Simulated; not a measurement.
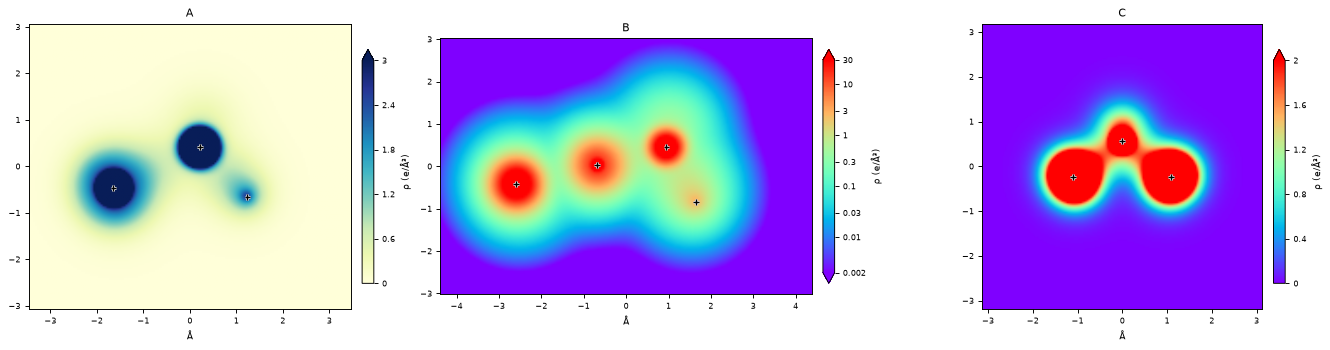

The electron density of 3 systems, each on a plane through atoms (crosses mark nuclei in the plane).

Computed with RKS PBE0-D4/def2-TZVPPD.

System 1: H2S···CH2F2 (SMILES S.FCF), the plane of atoms F4, C5 and F6. Geometry: PBE0-D4/def2-TZVP.

```yaml
atoms:
  - { symbol: S, position_ang: [-0.3562, -0.1863, -2.3949] }
  - { symbol: H, position_ang: [-0.0872, 1.0010, -1.8299] }
  - { symbol: H, position_ang: [0.7108, -0.7565, -1.8139] }
  - { symbol: F, position_ang: [0.9991, -0.7417, 0.9348] }
  - { symbol: C, position_ang: [-0.1194, -0.0413, 1.2389] }
  - { symbol: F, position_ang: [0.0913, 1.2561, 0.9127] }
  - { symbol: H, position_ang: [-0.9464, -0.4237, 0.6364] }
  - { symbol: H, position_ang: [-0.2919, -0.1077, 2.3160] }
```

System 2: ClH3Si, the plane of atoms Cl2, Si1 and H3. Geometry: PBE0-D4/def2-TZVP.

```xyz
5

Si   -0.0469    0.2366    1.0309
Cl   -0.9035   -1.4220    0.1752
H    -0.3519    0.2290    2.4799
H    -0.6165    1.4438    0.3898
H     1.4162    0.1769    0.8109
```

System 3: CuFH3Si (charge +1), the plane of atoms F3, Si2 and H4. Geometry: PBE0-D4/def2-TZVP.

```xyz
6

Cu    0.0911    0.0382   -2.9422
Si   -0.0223   -0.0077    0.7177
F     0.0309   -0.0094   -0.9711
H     0.7302   -1.2172    1.0907
H    -1.4623   -0.0631    1.0203
H     0.6325    1.2592    1.0847
```

Question: Which map belongs to which system?

Answer: Panel A is system 2, ClH3Si: the plane holds Si, Cl and H. Si–Cl (2.05 Å): ρ is about 0.9 e/Å³ halfway. Panel B is system 3, CuFH3Si: the plane holds Cu, Si, F and H. Si–F (1.69 Å): the density is about 0.87 e/Å³ at the midpoint. Panel C is system 1, H2S···CH2F2: the plane holds F and C. C–F (1.35 Å): the density is about 2.3 e/Å³ at the midpoint, with its minimum of 1.8 e/Å³ about 0.5 Å from C.

Run times: 3 timed runs behind this (PBE0-D4/def2-TZVPPD; inputs of 5 to 8 atoms) took 1.1 to 3.2 s of wall time each, on 4 threads of various AMD EPYC and Intel Xeon processors. Launch command: `dft run in.yaml --threads 4 --pin off --events-out ev --progress --plain --max-ram 9574MiB`. The hosts were shared, so the times are rough. The program was a development build.
